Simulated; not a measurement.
```xyz
6
charge 0, multiplicity 1
C    -0.7082    0.2772   -0.6323
Si    0.5041   -0.0759    0.4889
Cl    1.3180   -1.9204    0.7280
H    -1.1375   -0.4553   -1.3034
H    -1.0933    1.2886   -0.7013
H     1.1169    0.8857    1.4201
```

Work out the structure from the coordinates.

The molecule is CH₃ClSi. As SMILES it reads `C=[SiH]Cl`. It has no ring. Among its groups: Si–H bond. The point group is Cs. All atoms lie on one plane. Coordination: 1 C trigonal planar; 1 Si trigonal planar.

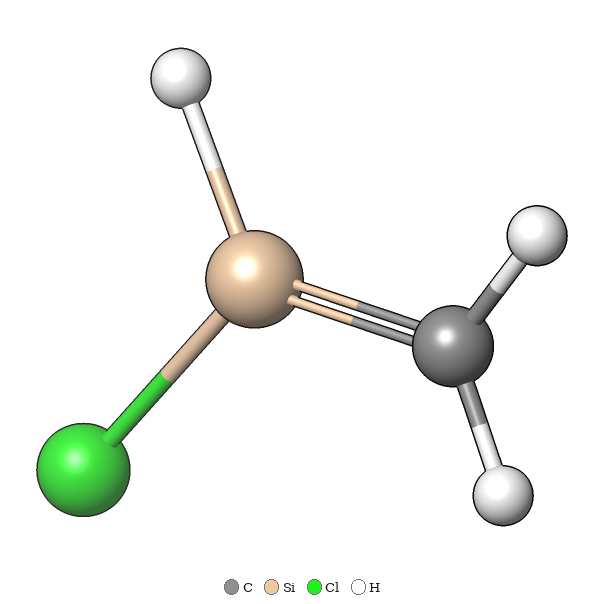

Source: calculation with the program.

Run time: the B3LYP-D4/def2-TZVPP run behind this (6 atoms in its input) needed 2 s of wall time on 2 threads of Arm Neoverse V1. The host was shared, so the time is rough. The program was a development build.
